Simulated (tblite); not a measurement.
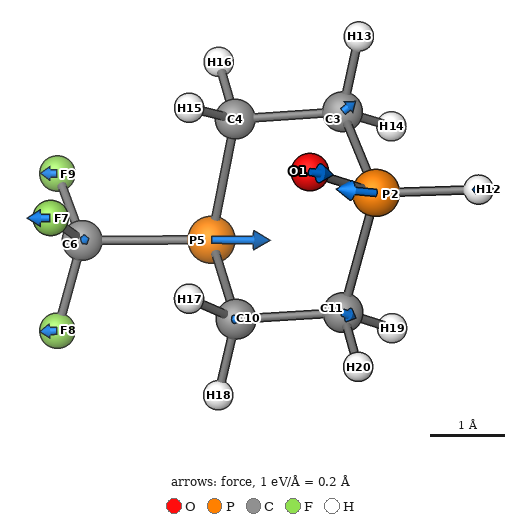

Starting geometry of C5H9F3OP2 with the computed forces as blue arrows. Style: ball-and-stick. Shown at a tilt.

Theory: GFN2-xTB geometry optimisation, gas phase in tblite 0.8.0. 

**Is this structure relaxed? If not, where do the atoms go?**

It isn't relaxed: the largest force vector, on P5, is 4.13 eV/Å. The final displacements follow the starting forces only in part (cosine between the two patterns 0.66). The atom that moves furthest after the best rigid fit is P5 (0.16 Å). Largest moves by element: P 0.16 Å, F 0.12 Å, H 0.11 Å, C 0.07 Å, O 0.05 Å. Some distances before and after: P5–C6 1.764 → 1.890 Å, O1–P2 1.500 → 1.462 Å, P2–H12 1.416 → 1.396 Å, P5–C10 1.845 → 1.858 Å. Bond angles that change, for instance: P5–C6–F7 107.8° → 114.8°, F7–C6–F8 113.3° → 106.7°, P2–C3–C4 113.2° → 107.5°. Over 34 geometry steps the energy falls by 0.757 eV.

The GFN2-xTB geometry optimisation behind this (20 atoms in its input) took 0.34 s on one thread of Arm Neoverse V1, with a peak memory of 0.18 GiB. The host was shared, so the time is rough.
